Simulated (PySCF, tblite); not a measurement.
# C₃H₅B₂F₂O radical: geometry, infrared bands and EPR parameters

What infrared bands and EPR parameters should C₃H₅B₂F₂O radical (`BOB(F)[C@@H]1[CH][C@H]1F`) show?

The runs use tblite 0.8.0 and PySCF 2.14.0, with density-fitted response routines of our own; the level of theory stands in each step. All values are computed, except where a source is named. Atoms count from 0, in the outputs and in this text.

### Step 1. Starting geometry

13 atoms, charge 0, multiplicity 2; geometry from: force field or distance geometry start.

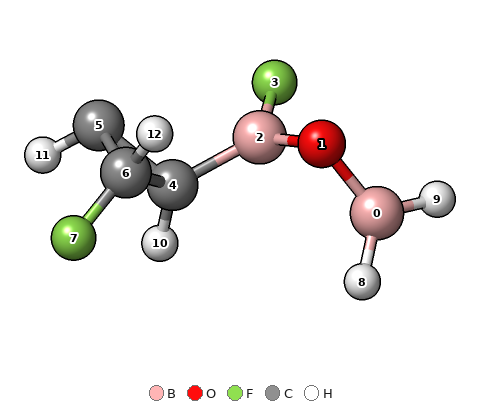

As it starts; boron pink, oxygen red, fluorine green, carbon grey, hydrogen white, atoms numbered; sticks join atoms by distance.

### Step 2. Geometry optimisation with GFN2-xTB

Job settings and geometry (Å):

```
{"job": {"kind": "relax", "xc": "GFN2-xTB", "basis": "xTB"}, "charge": 0, "multiplicity": 2}
B      2.524300     0.453300    -0.302800
O      1.438800     0.917100     0.573900
B      0.251500     0.976100    -0.247800
F     -0.088300     2.214400    -0.949600
C     -0.748500    -0.268000    -0.331800
C     -2.134200     0.064800     0.202200
C     -1.195500    -0.837800     0.985600
F     -1.540900    -2.173200     0.930000
H      2.756800    -0.701300    -0.399100
H      3.186700     1.241600    -0.865900
H     -0.764400    -0.940600    -1.225100
H     -2.903500    -0.538500    -0.322900
H     -0.787200    -0.407400     1.935400
```

Command:

```
$ OMP_NUM_THREADS=1 python probes_run.py task.json out
```

This one command runs all jobs of the session in turn.

Log:

```text
step      E/eV     max force
  0    -677.78322    4.147
  1    -678.43736    2.834
  2    -678.78646    2.156
  3    -678.88208    0.780
  4    -678.96163    0.554
  5    -679.02705    0.854
  6    -679.07808    0.762
  7    -679.13269    0.526
  8    -679.16883    0.520
  9    -679.20078    0.446
 10    -679.23045    0.447
 11    -679.26540    0.523
 12    -679.30213    0.543
 13    -679.33277    0.489
 14    -679.35457    0.360
 15    -679.37510    0.394
 16    -679.39801    0.410
 17    -679.42379    0.362
 18    -679.44327    0.374
 19    -679.45884    0.404
 20    -679.47151    0.347
 21    -679.48232    0.233
 22    -679.49057    0.251
 23    -679.50159    0.235
 24    -679.51142    0.338
 25    -679.52222    0.301
 26    -679.53306    0.255
 27    -679.54278    0.232
 28    -679.55054    0.224
 29    -679.55636    0.268
 30    -679.56296    0.275
 31    -679.57065    0.274
 32    -679.58694    0.412
 33    -679.59767    0.385
 34    -679.61229    0.305
 35    -679.62178    0.271
 36    -679.62937    0.271
 37    -679.63715    0.400
 38    -679.64906    0.301
 39    -679.66977    0.386
 40    -679.68818    0.373
 41    -679.70110    0.333
 42    -679.71718    0.396
 43    -679.72897    0.368
 44    -679.74133    0.263
 45    -679.75258    0.300
 46    -679.76369    0.403
 47    -679.77671    0.332
 48    -679.79355    0.288
 49    -679.81761    0.331
 50    -679.82678    0.344
 51    -679.84060    0.286
 52    -679.85721    0.386
 53    -679.87344    0.330
 54    -679.88691    0.388
 55    -679.90263    0.322
 56    -679.92388    0.382
 57    -679.94295    0.456
 58    -679.96486    0.397
 59    -679.97198    0.336
 60    -679.97731    0.279
 61    -679.98040    0.152
 62    -679.98262    0.119
 63    -679.98709    0.245
 64    -679.99039    0.232
 65    -679.99318    0.171
 66    -679.99563    0.159
 67    -680.00085    0.137
 68    -680.00419    0.170
 69    -680.00715    0.221
 70    -680.01064    0.195
 71    -680.01445    0.133
 72    -680.01840    0.146
 73    -680.02175    0.173
 74    -680.02516    0.166
 75    -680.02856    0.133
 76    -680.03273    0.119
 77    -680.03617    0.161
 78    -680.03859    0.152
 79    -680.04066    0.134
 80    -680.04321    0.183
 81    -680.04645    0.242
 82    -680.04958    0.221
 83    -680.05193    0.169
 84    -680.05388    0.092
 85    -680.05542    0.105
 86    -680.05668    0.084
 87    -680.05782    0.092
 88    -680.05875    0.090
 89    -680.05947    0.070
 90    -680.06012    0.058
 91    -680.06085    0.052
 92    -680.06132    0.044
 93    -680.06176    0.054
 94    -680.06202    0.051
 95    -680.06231    0.046
 96    -680.06281    0.051
 97    -680.06362    0.058
 98    -680.06462    0.076
 99    -680.06554    0.091
100    -680.06632    0.077
101    -680.06716    0.059
102    -680.06830    0.077
103    -680.06981    0.106
104    -680.07155    0.171
105    -680.07342    0.197
106    -680.07560    0.200
107    -680.07819    0.134
108    -680.08129    0.108
109    -680.08252    0.146
110    -680.08350    0.049
111    -680.08388    0.037
112    -680.08436    0.054
113    -680.08466    0.055
114    -680.08550    0.058
115    -680.08673    0.092
116    -680.08862    0.086
117    -680.09106    0.166
118    -680.08992    0.399
119    -680.08405    0.393
120    -680.09488    0.406
121    -680.09732    0.209
122    -680.09974    0.224
123    -680.10237    0.448
124    -680.10673    0.168
125    -680.11123    0.135
126    -680.11756    0.180
127    -680.12035    0.119
128    -680.12148    0.045
129    -680.12168    0.075
130    -680.12197    0.064
131    -680.12227    0.055
132    -680.12254    0.068
133    -680.12266    0.038
134    -680.12274    0.055
135    -680.12280    0.039
136    -680.12289    0.021
137    -680.12296    0.018
138    -680.12303    0.019
139    -680.12307    0.016
140    -680.12309    0.013
141    -680.12311    0.008
```

Relaxation path: (not every step is listed)

```tsv
step	energy from step 0 (eV)	largest force (eV/Å)
0	0.0000	4.1467
1	-0.6541	2.8336
2	-1.0032	2.1562
3	-1.0989	0.7805
4	-1.1784	0.5542
5	-1.2438	0.8544
6	-1.2949	0.7620
7	-1.3495	0.5263
8	-1.3856	0.5199
20	-1.6883	0.3466
32	-1.8037	0.4121
44	-1.9581	0.2628
56	-2.1407	0.3824
68	-2.2210	0.1696
80	-2.2600	0.1831
92	-2.2781	0.0436
104	-2.2883	0.1710
116	-2.3054	0.0857
128	-2.3383	0.0449
136	-2.3397	0.0212
137	-2.3397	0.0181
138	-2.3398	0.0188
139	-2.3398	0.0164
140	-2.3399	0.0130
141	-2.3399	0.0082
```

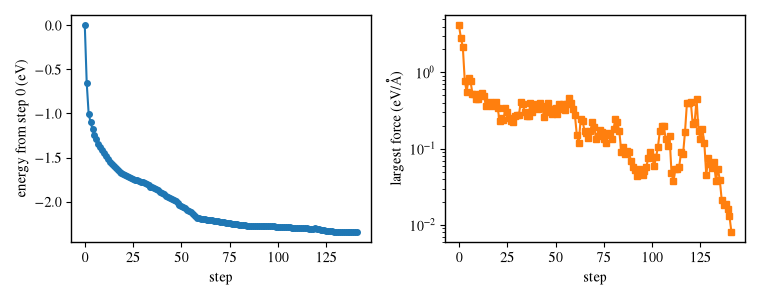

Energy and largest force along the relaxation.

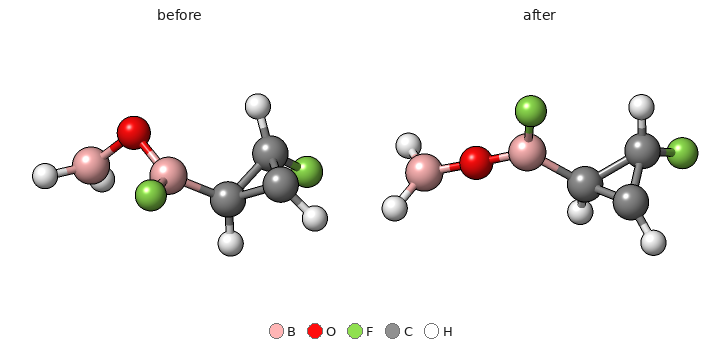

The geometry before (left) and after (right).

Close pairs (by a distance rule), those that changed most:

```tsv
bond	before (Å)	after (Å)	change (Å)
B0–O1	1.470	1.306	-0.165
O1–B2	1.445	1.301	-0.145
B2–F3	1.463	1.344	-0.119
C5–C6	1.520	1.443	-0.076
C4–C5	1.522	1.475	-0.047
C5–H11	1.110	1.068	-0.042
C6–H12	1.120	1.083	-0.037
C4–C6	1.503	1.532	+0.029
```

The next job starts from the end point, and lists it.

### Step 3. Infrared spectrum with GFN2-xTB

Job settings and geometry (Å):

```
{"job": {"kind": "ir", "xc": "GFN2-xTB", "basis": "xTB"}, "charge": 0, "multiplicity": 2}
B      2.817292     0.675367    -0.756440
O      1.596682     0.656596    -0.293435
B      0.386071     0.678065     0.181452
F      0.044064     1.699347     0.986016
C     -0.694632    -0.435787    -0.117328
C     -2.118325    -0.131593    -0.356172
C     -1.778991    -0.669099     0.939572
F     -2.114637    -1.962067     1.253913
H      3.670321     0.142353    -0.144990
H      3.033676     1.210396    -1.782542
H     -0.308836    -1.307690    -0.644944
H     -2.770847    -0.487502    -1.122967
H     -1.766225    -0.067900     1.840139
```

Log:

```text
mode    cm-1     km/mol
  1      37.6      0.55
  2      92.4      0.36
  3     111.5      2.79
  4     157.8      0.16
  5     165.1      2.80
  6     311.2      3.10
  7     335.5      2.33
  8     360.4      2.16
  9     401.2     13.07
 10     479.3     39.15
 11     525.8     96.67
 12     654.8      6.21
 13     743.8      8.76
 14     854.1     20.02
 15     885.1    108.04
 16     908.1     83.59
 17     947.2     47.39
 18     950.8     11.54
 19    1001.6     10.97
 20    1054.3     34.15
 21    1065.1     84.61
 22    1113.5     87.80
 23    1152.0    227.77
 24    1180.3    116.29
 25    1234.8     18.36
 26    1254.4     12.34
 27    1404.6    134.50
 28    1592.6    638.50
 29    2562.7    148.32
 30    2581.7    147.73
 31    2957.8     15.77
 32    3036.8      9.74
 33    3172.9     14.18
```

Which atoms move in the most intense modes:

```tsv
cm⁻¹	km/mol	atoms
526	96.7	B2 68 %, H11 13 %
885	108.0	H9 36 %, H8 36 %, B0 26 %
1152	227.8	B2 43 %, H10 17 %, C4 16 %, F3 11 %
1180	116.3	H10 45 %, B2 22 %
1405	134.5	C6 35 %, C5 30 %, C4 28 %
1593	638.5	O1 57 %, B2 25 %, B0 18 %
2563	148.3	H9 51 %, H8 46 %
2582	147.7	H8 47 %, H9 42 %, B0 11 %
```

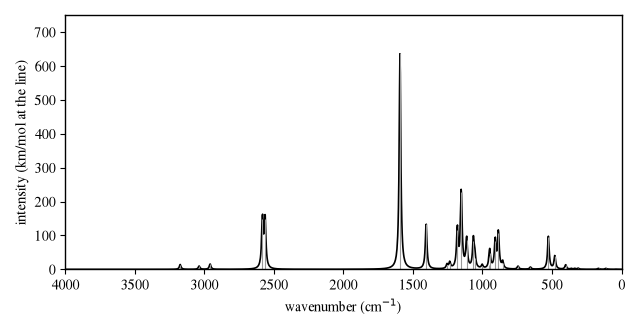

The infrared spectrum from these modes, unscaled. Lines are broadened to a width of 14 cm⁻¹ (Lorentzian).

### Step 4. g tensor and hyperfine couplings: B3LYP/pcH-1

Settings changed since step 3:

```diff
@@ -1,2 +1,2 @@
-{"job": {"kind": "ir", "xc": "GFN2-xTB", "basis": "xTB"}, "charge": 0, "multiplicity": 2}
+{"job": {"kind": "epr", "basis": "pcH-1"}, "charge": 0, "multiplicity": 2}
 B      2.817292     0.675367    -0.756440
```

Level: UKS B3LYP, pcH-1 on B C F H O, non-relativistic, mean-field spin-orbit, GIAO.

Log:

```text
UKS, coarse grid
  cycle   1  E = -441.86694657  |g| = 6.46e-01
  cycle   2  E = -441.67334610  |g| = 1.02e+00
  cycle   3  E = -441.99828790  |g| = 9.06e-02
  cycle   4  E = -442.00095893  |g| = 5.06e-02
  cycle   5  E = -442.00184954  |g| = 1.16e-02
  cycle   6  E = -442.00189804  |g| = 4.66e-03
  cycle   7  E = -442.00191022  |g| = 1.31e-03
  cycle   8  E = -442.00191117  |g| = 7.87e-04
UKS, final grid
  cycle   1  E = -442.00184605  |g| = 1.07e-03
  cycle   2  E = -442.00184557  |g| = 1.62e-03
  cycle   3  E = -442.00184648  |g| = 9.67e-05
  cycle   4  E = -442.00184649  |g| = 3.98e-05
  cycle   5  E = -442.00184649  |g| = 1.87e-05
E = -442.00184649 Eh   <S^2> = 0.7533 (exact 0.7500)
g shifts (ppm)      1          2          3
  rmc          -158       -158       -158
  gc             47         12        -13
  oz_so          18        376       1294
  total         -93        230       1124
hyperfine (MHz)  atom isotope    a_iso     a_fc   dipolar eigenvalues
    0   11B       0.48       0.48     -0.42      0.09      0.33
    1   17O      -3.05      -3.05     -1.60      0.53      1.07
    2   11B      62.19      62.19     -4.54     -3.66      8.20
    3   19F      -3.94      -3.94     -4.84     -0.54      5.38
    4   13C     -16.01     -16.01     -8.76     -2.84     11.60
    5   13C     267.69     267.69    -73.68    -70.60    144.28
    6   13C      -4.29      -4.29     -5.22      1.75      3.47
    7   19F      71.28      71.28    -72.64    -53.71    126.35
    8    1H      -0.04      -0.04     -0.50     -0.46      0.96
    9    1H      -0.44      -0.44     -0.56     -0.48      1.03
   10    1H      83.46      83.46     -6.61     -2.06      8.67
   11    1H     -23.69     -23.69    -32.96     -4.13     37.09
   12    1H      49.28      49.28     -6.67     -2.75      9.42
```

It took 59 s on 1 thread of Intel Xeon Platinum 8259CL at 2.50GHz, shared host; peak memory 0.9 GiB.

Principal g values 2.00223, 2.00255, 2.00344; g(iso) = 2.00274, against 2.00232 for a free electron.

Mean a(iso) over the nuclei that a row names, and the largest dipolar term of the row (other rows stand at the frozen geometry):

```tsv
nuclei	isotope	a(iso) (MHz)	a(iso) (G, at g = 2.0023)	largest dipolar term (MHz)
C5	13C	267.7	95.5	144.3
H10	1H	83.5	29.8	8.7
F7	19F	71.3	25.4	126.3
B2	11B	62.2	22.2	8.2
H12	1H	49.3	17.6	9.4
H11	1H	-23.7	-8.5	37.1
C4	13C	-16.0	-5.7	11.6
C6	13C	-4.3	-1.5	-5.2
F3	19F	-3.9	-1.4	5.4
O1	17O	-3.0	-1.1	-1.6
B0	11B	0.5	0.2	-0.4
H8, H9	1H	-0.2	-0.1	1.0
```

Mulliken spin populations:

B0 0.00; O1 0.00; B2 0.04; F3 0.00; C4 0.00; C5 0.93; C6 -0.02; F7 0.02; H8 0.00; H9 0.00; H10 0.03; H11 -0.02; H12 0.02

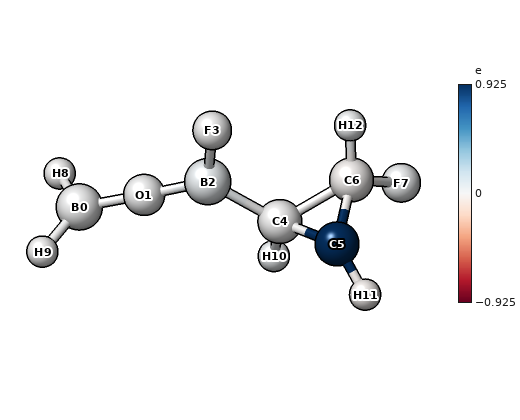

Mulliken spin populations, as colours on the atoms.

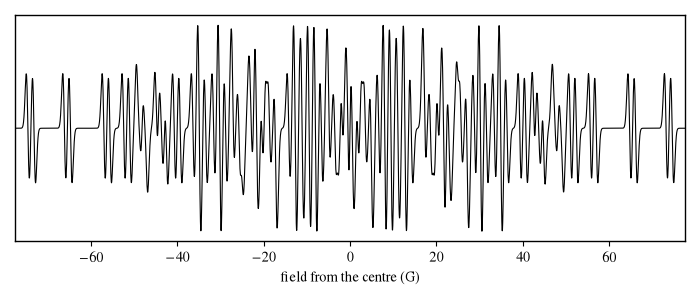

First-order isotropic spectrum (first derivative, main isotopes with spin only, couplings over 0.8 MHz, Gaussian width 0.4 G; couplings of the frozen geometry, rotation of groups not averaged beyond the rows shown).

Orbitals, density, ELF and potential are computed afterwards from the orbital file.

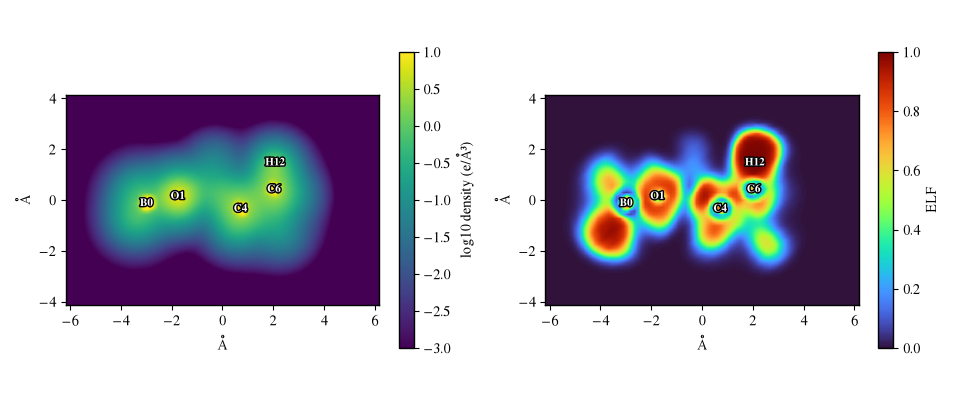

Density (left) and ELF (right) in a plane through or near 5 of the atoms.

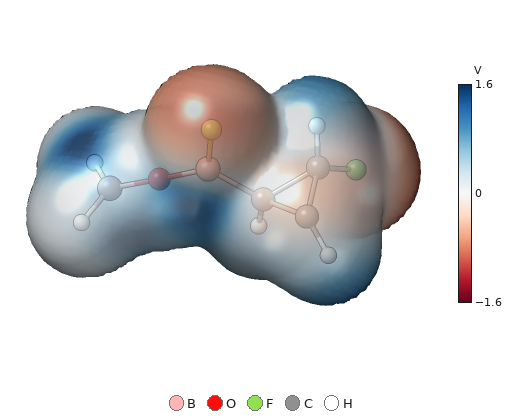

Electrostatic potential on the surface of density 0.002 e/bohr³; red is low, blue high. It runs from -0.87 V near F7 to 1.60 V near B0.

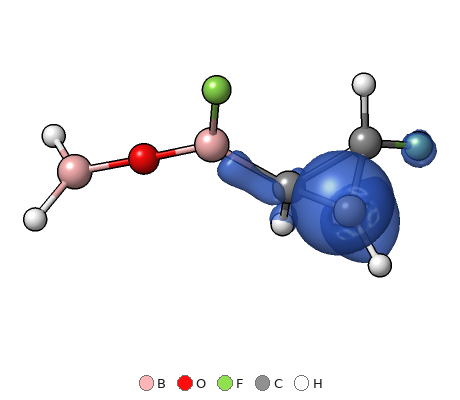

Spin density at ±0.05 e/Å³ (alpha excess blue, beta excess red).

### Step 5. Outcome

```
                                                                  quantity                  value
                                 strongest single infrared mode (GFN2-xTB)  1593 cm⁻¹, 638 km/mol
                                              zero-point energy (GFN2-xTB)          50.4 kcal/mol
                                                            g(iso) (B3LYP)                2.00274
                                                                      ⟨S²⟩     0.753 (exact 0.75)
                                        largest a(iso) (averaged by class)   13C on C5, 267.7 MHz
potential on the surface of density 0.002 e/bohr³, 1st and 99th percentile     -0.87 V and 1.60 V
```

What this shows: The optimisation took 141 steps and gained 2.340 eV; among the close pairs (by a distance rule), B0–O1 changed most, from 1.470 to 1.306 Å. No mode is imaginary among the 33: a minimum at this level. The strongest single mode, at 1593 cm⁻¹, moves mainly O1. GFN2-xTB is a fitted tight-binding method: band positions and strengths are rough. Its intensities can rank the bands wrongly. Most of the unpaired spin sits on C5 (0.93 e). The isotropic g lies 0.4 ppt above the free-electron value. These values are for one conformer; the search (at its own cheap level) found 2 more, at 1.11, 1.44 kcal/mol, and measured spectra average over such forms.
